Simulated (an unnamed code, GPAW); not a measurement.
# Geometry or basis: what sets the conductance of CN in line between two Au chains

Aim: the conductance of CN in line between two Au chains after relaxation, and whether geometry, basis or functional moves it most.

Program: GPAW 26.7.0 and the unnamed code. Level of theory: unnamed-code plane waves; relaxation of the junction with the lead ends held, in the first sound run; inputs show where later runs differ. Results are calculated unless marked as measured.

### Step 1. The starting structure

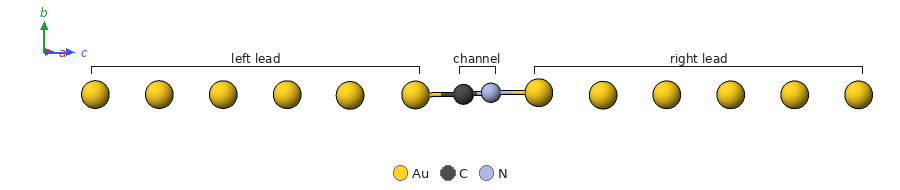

The starting structure, seen from the side, with the c axis across the page (gold yellow, carbon dark grey, nitrogen light blue).

The cell holds 14 atoms: 12 Au, 1 C and 1 N. Its edges and angles: a = 9.000 Å, b = 9.000 Å, c = 33.634 Å, α = 90.0°, β = 90.0°, γ = 90.0°. Regions: left lead, 6 atoms (6 Au); channel, 2 atoms (1 C and 1 N); right lead, 6 atoms (6 Au). Vacuum lies along a and b. The structure is stacked along c, and the current runs across the ab planes.

### Step 2. Relaxing the atoms

Transmission follows bond lengths closely, so the atoms between the held lead ends are relaxed first, from a slightly shaken start that lets symmetry break.

Input file input.yaml:

```yaml
crystal:
  lattice:
    - [9.0, 0.0, 0.0]
    - [0.0, 9.0, 0.0]
    - [0.0, 0.0, 33.6341]
  atoms:
    - { symbol: Au, position: [0.5, 0.5, 0.0386512498] }
    - { symbol: Au, position: [0.5, 0.5, 0.1159537493] }
    - { symbol: Au, position: [0.5, 0.5, 0.1932562489] }
    - { symbol: Au, position: [0.5, 0.5, 0.2705587484] }
    - { symbol: Au, position: [0.5023183992, 0.4967350861, 0.3464577702] }
    - { symbol: Au, position: [0.4902500981, 0.4988225595, 0.4262765524] }
    - { symbol: C, position: [0.5001102421, 0.5017061468, 0.4837292256] }
    - { symbol: "N", position: [0.4970595138, 0.5088409557, 0.5171178284] }
    - { symbol: Au, position: [0.5012451769, 0.5091319361, 0.5747343448] }
    - { symbol: Au, position: [0.5003809817, 0.4982937349, 0.6524371336] }
    - { symbol: Au, position: [0.5, 0.5, 0.7294412516] }
    - { symbol: Au, position: [0.5, 0.5, 0.8067437511] }
    - { symbol: Au, position: [0.5, 0.5, 0.8840462507] }
    - { symbol: Au, position: [0.5, 0.5, 0.9613487502] }
kpoints:
  mp_grid: { grid: [1, 1, 3] }
hamiltonian:
  xc: pbe
scf:
  occupations: { method: fermi_dirac, width: 0.1 }
relax:
  f_tol: 0.03
  max_steps: 80
  constraints: [{ sites: [0, 1, 2, 3, 10, 11, 12, 13] }]
```

The run is started by

```console
> dft run input.yaml --threads 4 --pin off --max-ram 8192MiB --backend cpu --events-out ev --progress --plain --runs-dir out
```

Numbers of over 12 decimals in the logs are rounded to 6 here.

The program printed:

```text
Engine: dft, x86_64-unknown-linux-gnu
Pseudopotentials: kind: paw
Pseudopotential: Au, paw, valence charge 19, recommended cutoff 420 eV (normal), Au.paw
Pseudopotential: C, paw, valence charge 4, recommended cutoff 420 eV (normal), C.paw
Pseudopotential: N, paw, valence charge 5, recommended cutoff 420 eV (normal), N.paw
Functional definition: PBE
  parameter kappa = 0.804
  parameter beta = 0.066725
  exchange = pbe_x(kappa = kappa, mu = beta*pi^2/3)
  correlation = pbe_c(beta = beta)
Crystal: 14 atoms, lattice volume = 2724.362 Å³
Basis set: ecut = 420 eV, 53261 PW (Γ), exchange–correlation on 128×128×450 points (8 copies of the dense FFT grid, shifted against one another)
Bands: 143, of which v1, the nominal top of the filled ones, is band 119 counted from 1 (118 counted from 0)
Symmetry: 1 space group operations
Space group: P1 (ITA 1), of the structure as read, at distance tolerance 1.4e-4 Å
k-points: 2 of 3 (time reversal used)
Non-local potential: Au, projectors of the file, l = 0: 3, l = 1: 2, l = 2: 2, l = 3: 1
Non-local potential: C, projectors of the file, l = 0: 2, l = 1: 2, l = 2: 1
Non-local potential: N, projectors of the file, l = 0: 2, l = 1: 2, l = 2: 1
PAW form: soft (Blöchl's): semilocal exchange-correlation on the pseudo side does not see the compensation charge
PAW one-centre angular grid: Au, 590 points (default); XC on 64 Gauss nodes
PAW one-centre angular grid: C, 110 points (default); XC on 64 Gauss nodes
PAW one-centre angular grid: N, 110 points (default); XC on 64 Gauss nodes
Initial density: superposition of atomic densities (neutral atoms: chi_scale 0, normalization atom), corrected by the library's trained network
Initial wavefunctions: pseudopotential atomic-orbital guess
Functional: x = pbe(κ = 0.804, μ = 0.219515), c = pbe(β = 0.066725)
SCF iter   1: F=—  HF=-158408.657367 eV  |F-HF|=—  |Δ(HF+E_count)|=         —  Δρ=3.05e-3  dr2=5.41e-1  ethr=1.77e-3  ⟨swp⟩=7.0  Hψ=1089  notcnv=0  defer=16
preconditioner: auto → LDOS  [insulator: Δε(μ)=0.366 eV  Ē_g=6.655 eV  σ=0.100 eV  W_gap=0.70  n_scr=278 (ndim 8)  ℏωp=8.4 eV  f_vac=0.791  D(μ)=11.46/eV (n_scr^D=28)  ε∞_Penn≈2.6  β→1.0]
SCF iter   2: F=—  HF=-158408.636399 eV  |F-HF|=—  |Δ(HF+E_count)|=   2.10e-2  Δρ=2.72e-3  dr2=3.35e-1  ethr=2.28e-4  ⟨swp⟩=3.0  Hψ=692  notcnv=0  defer=28
SCF iter   3: F=—  HF=-158408.581444 eV  |F-HF|=—  |Δ(HF+E_count)|=   5.50e-2  Δρ=8.90e-4  dr2=6.34e-2  ethr=1.41e-4  ⟨swp⟩=2.0  Hψ=464  notcnv=0  defer=28
SCF iter   4: F=—  HF=-158408.573630 eV  |F-HF|=—  |Δ(HF+E_count)|=   7.81e-3  Δρ=3.83e-4  dr2=9.66e-3  ethr=2.67e-5  ⟨swp⟩=2.0  Hψ=386  notcnv=0  defer=28
SCF iter   5: F=—  HF=-158408.573355 eV  |F-HF|=—  |Δ(HF+E_count)|=   2.75e-4  Δρ=2.04e-4  dr2=2.56e-3  ethr=4.08e-6  ⟨swp⟩=2.0  Hψ=357  notcnv=0  defer=28
SCF iter   6: F=—  HF=-158408.573335 eV  |F-HF|=—  |Δ(HF+E_count)|=   2.02e-5  Δρ=9.06e-5  dr2=5.93e-4  ethr=1.08e-6  ⟨swp⟩=2.5  Hψ=466  notcnv=0  defer=28
SCF iter   7: F=—  HF=-158408.573344 eV  |F-HF|=—  |Δ(HF+E_count)|=   9.06e-6  Δρ=3.96e-5  dr2=7.94e-5  ethr=2.50e-7  ⟨swp⟩=3.0  Hψ=390  notcnv=0  defer=28
SCF iter   8: F=—  HF=-158408.573351 eV  |F-HF|=—  |Δ(HF+E_count)|=   6.95e-6  Δρ=1.85e-5  dr2=2.78e-5  ethr=9.49e-9  ⟨swp⟩=5.0  Hψ=1029  notcnv=0
SCF iter   9: F=-158408.573353 eV  HF=-158408.573356 eV  |F-HF|=2.89e-6  |Δ(HF+E_count)|=   4.50e-6  Δρ=9.45e-6  dr2=5.86e-6  ethr=9.49e-9  ⟨swp⟩=4.0  Hψ=884  notcnv=0
SCF 1 converged in 9 iterations: F = -158408.573353 eV  dr2 = 5.86e-6
  greatest PAW one-centre occupation: 1.000 electrons in one spin orbital (limit 2), on the Au atom at site 5 (counted from 0), in its partial waves of l = 0
relax step   1: F+E_penalty+E_count = -158408.57335293 eV  Δ(F+E_penalty+E_count) = +0.000e0 eV  max|allowed force component| = 5.387e0 eV/Å  Δτ_max = 0.0000 Å  (9 SCF iters, dr2 threshold 2.25e-5 eV, accepted)
Initial density: handed on by an earlier stage of this run
Initial wavefunctions: those handed on with the density
iter 1 solved again at ethr=1.06e-4 eV; its pass at ethr=3.10e-3 eV (dr2=2.50e-1 eV) is discarded
SCF iter   1: F=—  HF=-158408.885228 eV  |F-HF|=—  |Δ(HF+E_count)|=         —  Δρ=3.51e-3  dr2=2.78e-1  ethr=1.06e-4  ⟨swp⟩=2.0  Hψ=949  notcnv=0  defer=28
preconditioner: auto → LDOS  [insulator: Δε(μ)=0.321 eV  Ē_g=6.523 eV  σ=0.100 eV  W_gap=0.66  n_scr=278 (ndim 8)  ℏωp=8.4 eV  f_vac=0.792  D(μ)=12.78/eV (n_scr^D=36)  ε∞_Penn≈2.7  β→1.0]
SCF iter   2: F=—  HF=-158408.886340 eV  |F-HF|=—  |Δ(HF+E_count)|=   1.11e-3  Δρ=2.66e-3  dr2=3.10e-1  ethr=1.06e-4  ⟨swp⟩=3.0  Hψ=577  notcnv=0  defer=28
SCF iter   3: F=—  HF=-158408.816641 eV  |F-HF|=—  |Δ(HF+E_count)|=   6.97e-2  Δρ=5.18e-4  dr2=1.39e-2  ethr=1.06e-4  ⟨swp⟩=2.0  Hψ=430  notcnv=0  defer=28
SCF iter   4: F=—  HF=-158408.814521 eV  |F-HF|=—  |Δ(HF+E_count)|=   2.12e-3  Δρ=1.52e-4  dr2=9.66e-4  ethr=5.86e-6  ⟨swp⟩=2.0  Hψ=542  notcnv=0  defer=28
SCF iter   5: F=—  HF=-158408.814456 eV  |F-HF|=—  |Δ(HF+E_count)|=   6.50e-5  Δρ=5.92e-5  dr2=2.39e-4  ethr=4.08e-7  ⟨swp⟩=2.0  Hψ=400  notcnv=0  defer=28
SCF iter   6: F=-158408.814455 eV  HF=-158408.814476 eV  |F-HF|=2.07e-5  |Δ(HF+E_count)|=   1.95e-5  Δρ=3.13e-5  dr2=6.10e-5  ethr=4.22e-8  ⟨swp⟩=3.0  Hψ=1056  notcnv=0
SCF 2 converged in 6 iterations: F = -158408.814455 eV  dr2 = 6.10e-5
relax step   2: F+E_penalty+E_count = -158408.81445520 eV  Δ(F+E_penalty+E_count) = -2.411e-1 eV  max|allowed force component| = 6.040e-1 eV/Å  Δτ_max = 0.1944 Å  (6 SCF iters, dr2 threshold 1.00e-4 eV, accepted)
SCF iter   1: F=—  HF=-158409.043445 eV  |F-HF|=—  |Δ(HF+E_count)|=         —  Δρ=2.76e-3  dr2=2.22e-1  ethr=1.29e-3  ⟨swp⟩=4.0  Hψ=610  notcnv=0  defer=28
preconditioner: auto → LDOS  [insulator: Δε(μ)=0.374 eV  Ē_g=6.517 eV  σ=0.100 eV  W_gap=0.71  n_scr=278 (ndim 8)  ℏωp=8.4 eV  f_vac=0.791  D(μ)=11.19/eV (n_scr^D=28)  ε∞_Penn≈2.7  β→1.0]
SCF iter   2: F=—  HF=-158409.035730 eV  |F-HF|=—  |Δ(HF+E_count)|=   7.72e-3  Δρ=1.74e-3  dr2=1.46e-1  ethr=9.38e-5  ⟨swp⟩=3.0  Hψ=552  notcnv=0  defer=28
SCF iter   3: F=—  HF=-158408.994884 eV  |F-HF|=—  |Δ(HF+E_count)|=   4.08e-2  Δρ=3.26e-4  dr2=4.39e-3  ethr=6.17e-5  ⟨swp⟩=2.0  Hψ=452  notcnv=0  defer=28
SCF iter   4: F=—  HF=-158408.994532 eV  |F-HF|=—  |Δ(HF+E_count)|=   3.52e-4  Δρ=1.03e-4  dr2=5.90e-4  ethr=1.85e-6  ⟨swp⟩=2.0  Hψ=477  notcnv=0  defer=28
SCF iter   5: F=—  HF=-158408.994509 eV  |F-HF|=—  |Δ(HF+E_count)|=   2.32e-5  Δρ=4.82e-5  dr2=1.38e-4  ethr=2.49e-7  ⟨swp⟩=2.0  Hψ=398  notcnv=0  defer=28
SCF iter   6: F=—  HF=-158408.994523 eV  |F-HF|=—  |Δ(HF+E_count)|=   1.46e-5  Δρ=2.79e-5  dr2=4.87e-5  ethr=5.83e-8  ⟨swp⟩=2.0  Hψ=310  notcnv=0  defer=28
SCF iter   7: F=-158408.994527 eV  HF=-158408.994530 eV  |F-HF|=3.66e-6  |Δ(HF+E_count)|=   7.17e-6  Δρ=1.30e-5  dr2=1.06e-5  ethr=9.62e-9  ⟨swp⟩=5.0  Hψ=897  notcnv=0
SCF 3 converged in 7 iterations: F = -158408.994527 eV  dr2 = 1.06e-5
relax step   3: F+E_penalty+E_count = -158408.99452680 eV  Δ(F+E_penalty+E_count) = -1.801e-1 eV  max|allowed force component| = 8.067e-1 eV/Å  Δτ_max = 0.1954 Å  (7 SCF iters, dr2 threshold 2.28e-5 eV, accepted)
[...]
relax step   4: F+E_penalty+E_count = -158409.11576494 eV  Δ(F+E_penalty+E_count) = -1.212e-1 eV  max|allowed force component| = 5.893e-1 eV/Å  Δτ_max = 0.1953 Å  (6 SCF iters, dr2 threshold 4.07e-5 eV, accepted)
[...]
relax step   5: F+E_penalty+E_count = -158409.16731006 eV  Δ(F+E_penalty+E_count) = -5.155e-2 eV  max|allowed force component| = 4.420e-1 eV/Å  Δτ_max = 0.2000 Å  (6 SCF iters, dr2 threshold 1.00e-4 eV, accepted)
[...]
relax step   6: F+E_penalty+E_count = -158409.17854330 eV  Δ(F+E_penalty+E_count) = -1.123e-2 eV  max|allowed force component| = 1.864e-1 eV/Å  Δτ_max = 0.1845 Å  (6 SCF iters, dr2 threshold 1.00e-4 eV, accepted)
[...]
relax step   7: F+E_penalty+E_count = -158409.17708443 eV  Δ(F+E_penalty+E_count) = +1.459e-3 eV  max|allowed force component| = 1.121e-1 eV/Å  Δτ_max = 0.0871 Å  (6 SCF iters, dr2 threshold 6.18e-6 eV, rejected (line search))
[...]
relax step   8: F+E_penalty+E_count = -158409.18149680 eV  Δ(F+E_penalty+E_count) = -2.953e-3 eV  max|allowed force component| = 8.201e-2 eV/Å  Δτ_max = 0.0435 Å  (7 SCF iters, accepted)
[...]
relax step   9: F+E_penalty+E_count = -158409.18216006 eV  Δ(F+E_penalty+E_count) = -6.633e-4 eV  max|allowed force component| = 1.311e-2 eV/Å  Δτ_max = 0.0406 Å  (6 SCF iters, dr2 threshold 1.20e-6 eV, accepted)
iter 1 solved again at ethr=1.03e-10 eV; its pass at ethr=3.10e-3 eV (dr2=2.43e-7 eV) is discarded
SCF iter   1: F=—  HF=-158409.182240 eV  |F-HF|=—  |Δ(HF+E_count)|=         —  Δρ=2.97e-6  dr2=2.45e-7  ethr=1.03e-10  ⟨swp⟩=2.0  Hψ=680  notcnv=0  defer=28
preconditioner: auto → LDOS  [insulator: Δε(μ)=0.432 eV  Ē_g=6.464 eV  σ=0.100 eV  W_gap=0.76  n_scr=278 (ndim 8)  ℏωp=8.4 eV  f_vac=0.790  D(μ)=10.54/eV (n_scr^D=28)  ε∞_Penn≈2.7  β→1.0]
SCF iter   2: F=—  HF=-158409.182160 eV  |F-HF|=—  |Δ(HF+E_count)|=   8.02e-5  Δρ=3.96e-6  dr2=5.51e-7  ethr=1.03e-10  ⟨swp⟩=3.0  Hψ=515  notcnv=0  defer=28
SCF iter   3: F=-158409.182160 eV  HF=-158409.182160 eV  |F-HF|=3.91e-8  |Δ(HF+E_count)|=   7.35e-8  Δρ=1.32e-6  dr2=5.42e-8  ethr=4.22e-11  ⟨swp⟩=3.0  Hψ=1026  notcnv=0
SCF 10 converged in 3 iterations: F = -158409.182160 eV  dr2 = 5.42e-8
relax step  10: F+E_penalty+E_count = -158409.18216018 eV  Δ(F+E_penalty+E_count) = -1.232e-7 eV  max|allowed force component| = 1.327e-2 eV/Å  Δτ_max = 0.0000 Å  (3 SCF iters, accepted)
SCF converged after 3 iterations
Free energy (F): -158409.182160 eV
Harris-Foulkes:  -158409.182160 eV  (|F-HF|=3.91e-8)
Internal energy: -158408.784064 eV  (E = F + TS)
E sigma→0 (E₀):  -158408.983112 eV
Entropy (-TS):   -0.398096 eV (-28.435 meV/atom)
Fermi energy:    -4.374430 eV
--- Per-component energies (eV) ---
  E_band       = -7706.777267
  E_kinetic    = 7476.010836
  E_local      = -77664.679492  (includes V_loc(G=0)·N_el)
  E_nonlocal   = 974.447315
  E_hartree    = 34647.427521
  E_xc         = -2815.472809
  E_vxc        = -3395.681125  (∫ρ·V_xc dr)
  E_paw        = -116720.457554  (= ΣΔE_a)
  E_vpaw       = -4391.750222  (= ΣTr[D̂ρ^β])
  E_aug_tail   = 0.017360  (compensation charges beyond the density's cutoff)
  E_ewald      = -4306.077241
  E_smearing   = -0.398096  (= −TS)
  E_closure    = 0.000000  (closes the sum)
  Σ components = -158409.182160   (vs F -158409.182160, Δ=0.00e0)
--- Forces (eV/Å), atoms counted from 1 ---
  atom   1  Au    -0.00409327     0.00320951     0.10067850
  atom   2  Au    -0.00321177     0.00059687    -0.12017069
  atom   3  Au     0.05739088    -0.01235083     0.13362636
  atom   4  Au    -0.06058203     0.00587423     0.53760101
  atom   5  Au     0.00527456    -0.00444778    -0.00032637
  atom   6  Au    -0.00675123     0.00285979    -0.00598509
  atom   7  C      0.00169531    -0.00217466    -0.00185921
  atom   8  N      0.00093308     0.00224182     0.01327216
  atom   9  Au    -0.00009637    -0.00303019    -0.00240874
  atom  10  Au     0.00327232    -0.00010620     0.00217147
  atom  11  Au     0.02189128     0.06316543    -0.51346600
  atom  12  Au    -0.01556414    -0.05896188    -0.17089961
  atom  13  Au    -0.00044619    -0.00145538     0.13110359
  atom  14  Au     0.00028081     0.00457757    -0.10376392
  max |Σ_I F_I| component: 4.27e-4 eV/Å
--- Relaxed structure (10 steps of the walk, 9 accepted, 0 SCFs on fresh bases) ---
  F+E_penalty+E_count = -158409.18216018 eV   max|allowed force component| = 1.327e-2 eV/Å
  atoms:
    - { symbol: Au, position: [0.5, 0.5, 0.0386512498] }
    - { symbol: Au, position: [0.5, 0.5, 0.115954] }
    - { symbol: Au, position: [0.5, 0.5, 0.1932562489] }
    - { symbol: Au, position: [0.5, 0.5, 0.270559] }
    - { symbol: Au, position: [0.587115, 0.484979, 0.347326] }
    - { symbol: Au, position: [0.506743, 0.494286, 0.423856] }
    - { symbol: C, position: [0.503382, 0.492688, 0.482567] }
    - { symbol: N, position: [0.503010, 0.492135, 0.517462] }
    - { symbol: Au, position: [0.499251, 0.486307, 0.578057] }
    - { symbol: Au, position: [0.473843, 0.410581, 0.653084] }
    - { symbol: Au, position: [0.5, 0.5, 0.729441] }
    - { symbol: Au, position: [0.5, 0.5, 0.8067437511] }
    - { symbol: Au, position: [0.5, 0.5, 0.8840462507] }
    - { symbol: Au, position: [0.5, 0.5, 0.9613487502] }
```

Elapsed: 68 s, on 4 threads of Intel Xeon 6975P-C (Granite Rapids), shared host; peak memory 3.4 GiB; 4.3 min of CPU time.

This run has no spin polarisation although its electron count is odd.

Step by step:

| step | energy less that of the first step (eV) | largest force component (eV/Å) |
| --- | --- | --- |
| 1 | 0.0000 | 5.3874 |
| 2 | -0.2411 | 0.6040 |
| 3 | -0.4212 | 0.8067 |
| 4 | -0.5424 | 0.5893 |
| 5 | -0.5940 | 0.4420 |
| 6 | -0.6052 | 0.1864 |
| 7 | -0.6037 | 0.1121 |
| 8 | -0.6081 | 0.0820 |
| 9 | -0.6088 | 0.0131 |
| 10 | -0.6088 | 0.0133 |

Relaxation step 7 was tried and not accepted.

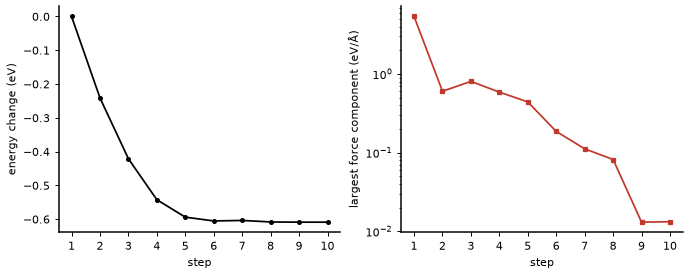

Energy and largest force along the relaxation.

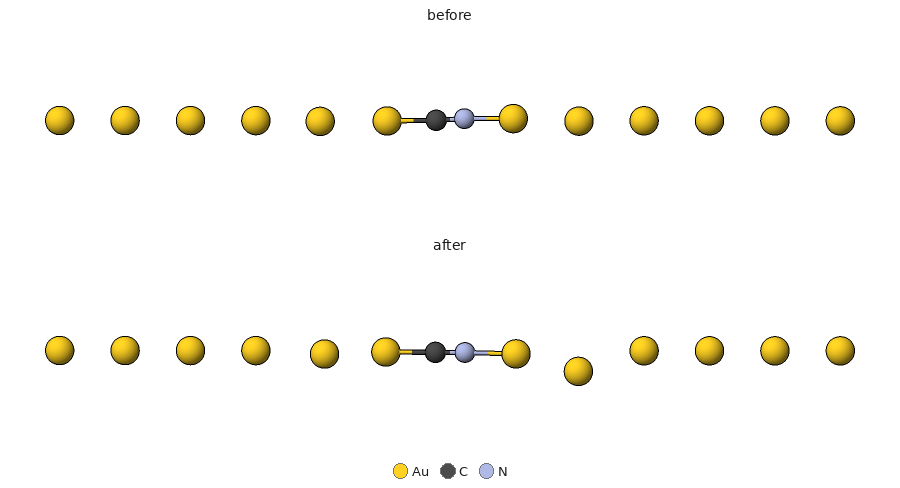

The structure before and after the relaxation, drawn at the same scale.

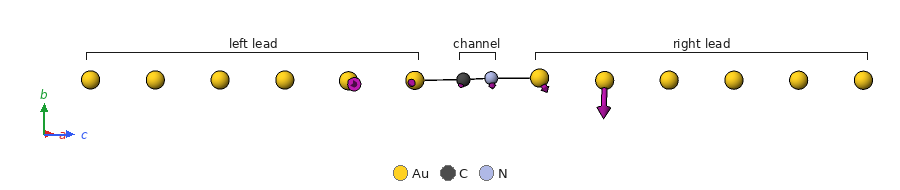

Displacements in the relaxation, exaggerated; the longest in the cell stands for 0.83 Å.

The atoms that moved most (Å):

| atom | dx | dy | dz | length |
| --- | --- | --- | --- | --- |
| Au10 | -0.239 | -0.789 | 0.022 | 0.825 |
| Au5 | 0.763 | -0.106 | 0.029 | 0.771 |
| Au9 | -0.018 | -0.205 | 0.112 | 0.235 |
| Au6 | 0.148 | -0.041 | -0.081 | 0.174 |
| N8 | 0.054 | -0.150 | 0.012 | 0.160 |
| C7 | 0.029 | -0.081 | -0.039 | 0.095 |

Numbers from this step:

* free energy: -158409.1822 eV
* smearing term TS: 0.3981 eV
* symmetry operations: 1

The relaxation lowered the energy of the cell by 0.609 eV.

[end of part 1 of 3]

[Logs are printed without paths, hosts, clocks, repeated set-up lines and the standing remarks that a program may print on its own settings, such as how far it seeks lower states.]

[Hosts, paths, dates, database ids (printed as entryN), source tags and the programs' standing remarks are cut or masked in the printed files.]
